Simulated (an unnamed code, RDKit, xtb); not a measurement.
# Isomers of CH7FOSi2, a sample narrowed down, part 2 of 2

Which of a sample of isomers of CH7FOSi2 is the most stable in the gas at 298.15 K, and what are its properties? The sample is small against all isomers, and the most stable one of this formula need not be in it.

xtb, the unnamed code and PySCF; isolated molecules. The steps go on from the part before.

### Step 10. c048a at MP2/def2-TZVPP

File input.yaml:

```yaml
crystal:
  periodic: [false, false, false]
  atoms:
    - symbol: C
      position_ang: [-2.024303, 2.245566, 0.657650]
    - symbol: F
      position_ang: [-1.921717, -0.326428, 1.840581]
    - symbol: O
      position_ang: [0.317222, 0.617677, 0.783454]
    - symbol: Si
      position_ang: [-1.318851, 0.538047, 0.601176]
    - symbol: Si
      position_ang: [1.729417, -0.249164, 0.926501]
    - symbol: H
      position_ang: [-3.122327, 2.225638, 0.575883]
    - symbol: H
      position_ang: [-1.758326, 2.737348, 1.606710]
    - symbol: H
      position_ang: [-1.629307, 2.860037, -0.166674]
    - symbol: H
      position_ang: [-1.652763, -0.213673, -0.637841]
    - symbol: H
      position_ang: [1.693491, -1.449928, 0.038028]
    - symbol: H
      position_ang: [2.859617, 0.632020, 0.521907]
    - symbol: H
      position_ang: [1.922522, -0.689611, 2.337930]
basis:
  gaussian: {orbitals: def2-TZVPP}
correlation: {method: mp2, frozen_orbitals: {C: 1, O: 1, H: 0, F: 1, Si: 5}}
```

The run is started by

```bash
$ dft run input.yaml --threads 2 --pin off --max-ram 4350MiB --events-out events.jsonl --progress --plain --runs-dir runs
```

Log:

```text
Warning: RAYON_NUM_THREADS=2 ignored (pool sized by the plan → 2); use --threads N
Functional definition: HF
  name "HF"
  exchange = exact_x
  correlation = 0
1603 factors; integrals over basis functions are off by at most 1.1e-3 eV
mean field evaluation 1: about -21612.2444 eV, gradient 4.7e1 eV
mean field evaluation 2: about -21612.5036 eV, gradient 4.8e1 eV
mean field evaluation 4: about -21617.0604 eV, gradient 4.3e0 eV
mean field evaluation 8: about -21617.1358 eV, gradient 3.1e-1 eV
mean field -21617.13604899 eV, -794.4150971794 hartree, gradient 2.6e-6 eV, S^2 0.000000; 0 other end points of the search recorded, 0 dependent functions left out
13 core orbitals not correlated: weight in the atoms' cores, before any rotation towards them, 1.000 or more for the frozen orbitals, at most 0.000 for the correlated occupied ones
reference -21617.13604899 eV, -794.4150971794 hartree; 16, 16 occupied and 246, 246 virtual orbitals, 1603 factors
second order -24.70297056 eV of doubles, -0.00000000 eV of singles
Total energy: -21641.83901956 eV, -795.3229146034 hartree
```

Wall time 7.5 s (2 threads of Intel Xeon at 2.70GHz, shared host); peak memory 0.69 GiB.

### Step 11. c913a at CCSD(T)/def2-SVP

File input.yaml:

```yaml
basis:
  gaussian:
    orbitals: def2-SVP
crystal:
  periodic: [false, false, false]
  atoms:
    - {symbol: C, position_ang: [1.318488, -1.636891, 1.080377]}
    - {symbol: F, position_ang: [-0.579935, -1.507776, -1.919870]}
    - {symbol: O, position_ang: [0.618001, 0.525599, -0.713072]}
    - {symbol: Si, position_ang: [1.860464, -0.057676, 0.248846]}
    - {symbol: Si, position_ang: [-0.340872, 0.100885, -1.972895]}
    - {symbol: H, position_ang: [2.134359, -2.075140, 1.677641]}
    - {symbol: H, position_ang: [1.006601, -2.375437, 0.324531]}
    - {symbol: H, position_ang: [0.462954, -1.456265, 1.750519]}
    - {symbol: H, position_ang: [3.061442, -0.299751, -0.608810]}
    - {symbol: H, position_ang: [2.176942, 1.008215, 1.240627]}
    - {symbol: H, position_ang: [-1.657538, 0.766826, -1.832002]}
    - {symbol: H, position_ang: [0.319475, 0.400222, -3.269337]}
correlation:
  method: ccsd_t
  frozen_orbitals: {C: 1, O: 1, H: 0, F: 1, Si: 5}
```

The run is started by

```bash
$ dft run input.yaml --threads 2 --pin off --max-ram 4350MiB --events-out events.jsonl --progress --plain --runs-dir runs
```

Log, cut to the lines that bear on the results:

```text
Warning: RAYON_NUM_THREADS=2 ignored (pool sized by the plan → 2); use --threads N
[... 2 set-up lines as earlier in the session ...]
[...]
1094 factors; integrals over basis functions are off by at most 1.1e-3 eV
[...]
mean field -21603.75461288 eV, -793.9233384727 hartree, gradient 1.3e-6 eV, S^2 0.000000; 0 other end points of the search recorded, 0 dependent functions left out
13 core orbitals not correlated: weight in the atoms' cores, before any rotation towards them, 1.000 or more for the frozen orbitals, at most 0.000 for the correlated occupied ones
reference -21603.75461288 eV, -793.9233384727 hartree; 16, 16 occupied and 84, 84 virtual orbitals, 1094 factors
second order -19.26809043 eV of doubles, -0.00000000 eV of singles
cycle   1  -20.04987968 eV  change   -7.8e-1 eV  update   1.0e-1
[...]
cycle   8  -20.69415605 eV  change    3.2e-5 eV  update   2.9e-5
perturbative correction -0.43425145 eV, -0.0159584465 hartree
Total energy: -21624.88302038 eV, -794.6997931269 hartree
```

It took 13 s on 2 threads of Intel Xeon at 2.70GHz, shared host; peak memory 0.55 GiB.

### Step 12. Free energies and the winner

Energies in kcal/mol from c048a; G adds the thermal terms to the CCSD(T)/def2-SVP + MP2/def2-TZVPP - MP2/def2-SVP energy. The columns left of the relaxed level are at the tight-binding geometries.

| label | SMILES | spin | GFN2-xTB | HF/STO-3G | r2SCAN-D4/def2-SVP | r2SCAN-D4/def2-SVP, relaxed | HF/def2-SVP | MP2/def2-SVP | CCSD(T)/def2-SVP + MP2/def2-TZVPP - MP2/def2-SVP | G | share at equilibrium | T1 |
| --- | --- | --- | --- | --- | --- | --- | --- | --- | --- | --- | --- | --- |
| c048a | C[Si@H](F)O[SiH3] | singlet | 0.0 | 0.0 | 0.0 | 0.0 | 0.0 | 0.0 | 0.0 | 0.0 | 95.1 % | 0.011 |
| c913a | C[SiH2]O[SiH2]F | singlet | -2.1 | 1.9 | 1.7 | 1.6 | 1.8 | 1.2 | 1.3 | 1.8 | 4.9 % | 0.011 |

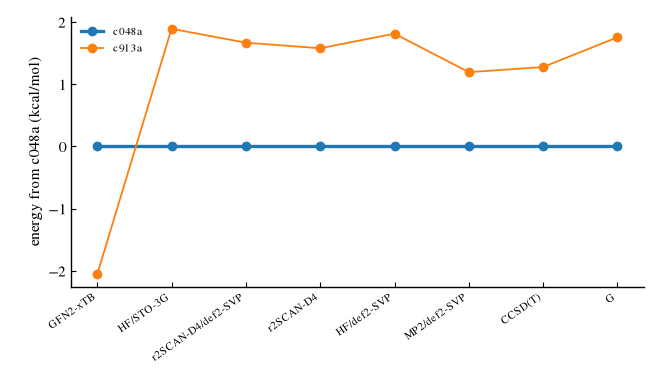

The finalists at each level, measured from c048a.

Lowest found: c048a, `C[Si@H](F)O[SiH3]`, a singlet. Bond lengths: C1–Si4 1.848 Å, F2–Si4 1.627 Å, O3–Si4 1.648 Å, O3–Si5 1.663 Å, C1–H6 1.101 Å, C1–H7 1.102 Å, C1–H8 1.101 Å, Si4–H9 1.487 Å, Si5–H10 1.494 Å, Si5–H11 1.489 Å, Si5–H12 1.491 Å. Some angles: C1–Si4–F2 109.0°, C1–Si4–O3 109.3°, F2–Si4–O3 108.0°, Si4–O3–Si5 145.8°, C1–Si4–H9 114.0°, F2–Si4–H9 106.4°, O3–Si4–H9 109.8°, Si4–C1–H6 111.2°, Si4–C1–H7 110.3°, Si4–C1–H8 110.8°.

```xyz
12

C    -2.0243    2.2456    0.6576
F    -1.9217   -0.3264    1.8406
O     0.3172    0.6177    0.7835
Si   -1.3189    0.5380    0.6012
Si    1.7294   -0.2492    0.9265
H    -3.1223    2.2256    0.5759
H    -1.7583    2.7373    1.6067
H    -1.6293    2.8600   -0.1667
H    -1.6528   -0.2137   -0.6378
H     1.6935   -1.4499    0.0380
H     2.8596    0.6320    0.5219
H     1.9225   -0.6896    2.3379
```

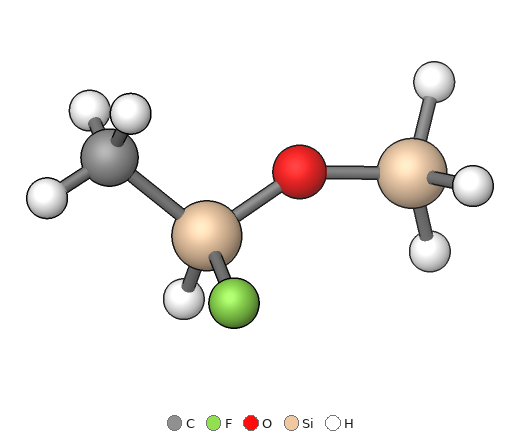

The lowest structure found, seen from a chosen angle (carbon grey, fluorine green, oxygen red, silicon light orange, hydrogen white).

### Step 13. Outcome

What follows sums up all 2 parts.

| quantity | value |
| --- | --- |
| lowest structure found | C[Si@H](F)O[SiH3], singlet |
| next finalist | C[SiH2]O[SiH2]F, singlet, 1.8 kcal/mol higher in G |
| share at equilibrium, among the finalists | 95.1 % |
| funnel | 25 starts, 23 minima at GFN2-xTB, 6 screening runs, 3 relaxed, 2 ranked |

**Reading.** `C[Si@H](F)O[SiH3]` comes out lowest. The margin, 1.8 kcal/mol, is modest. HF/STO-3G, r2SCAN-D4/def2-SVP, r2SCAN-D4/def2-SVP, relaxed, HF/def2-SVP and MP2/def2-SVP already put its bonding pattern lowest among the structures in one piece; GFN2-xTB favours the singlet C[SiH2]O[SiH2]F. One minimum inside the window was never screened. The search is not exhaustive (a finite list of starts, one conformer a finalist), so a lower isomer can't be ruled out. Only 7 drawn patterns were tried, so whole families of isomers are missing, and the result ranks this sample alone.
